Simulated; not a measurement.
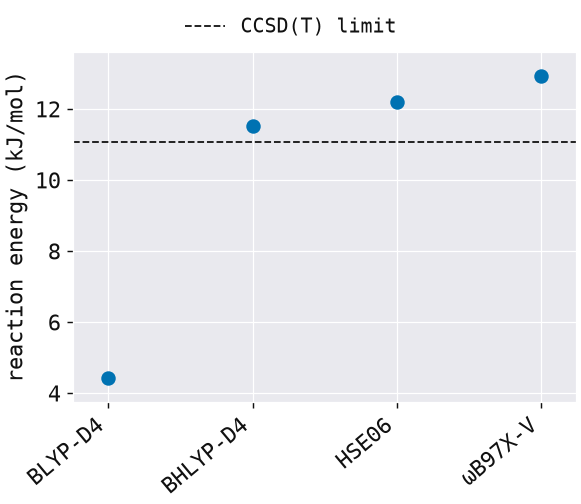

Electronic reaction energy of C₃H₆F₂O (CCOC(F)F) + SiH₃SeCl (Cl[SiH2][SeH]) → CH₅ClSeSi (C[Se][SiH2]Cl) + C₂H₄F₂O (COC(F)F) (SMILES in brackets) at several levels (functionals in def2-TZVPP unless a basis is named), isolated molecules at PBE0-D4 triple-zeta geometries, minima by their frequencies, no zero-point or thermal terms. The line is frozen-core CCSD(T) at the basis limit (MP2 extrapolated from triple and quadruple zeta, plus CCSD(T) less MP2 in a smaller set). No dispersion term is added to HSE06.

> What do zero-point energy and temperature add?

Zero-point change 5.0 kJ/mol; at 298.15 K and 1 bar the CCSD(T) limit plus thermal terms gives an enthalpy of reaction of 16.7 and a free energy of 16.3 kJ/mol (harmonic PBE0-D4 modes, ideal gas).

> Give the values.

```tsv
level	kJ/mol	less CCSD(T) limit
BLYP-D4	4.4	−6.7
BHLYP-D4	11.5	0.5
HSE06	12.2	1.1
ωB97X-V	12.9	1.9
CCSD(T) limit	11.1	0.0
```

Note: no scalar relativity up to krypton; outer-core shells are correlated without core-valence functions, which makes the correlated values less sure; one conformer of each flexible molecule.
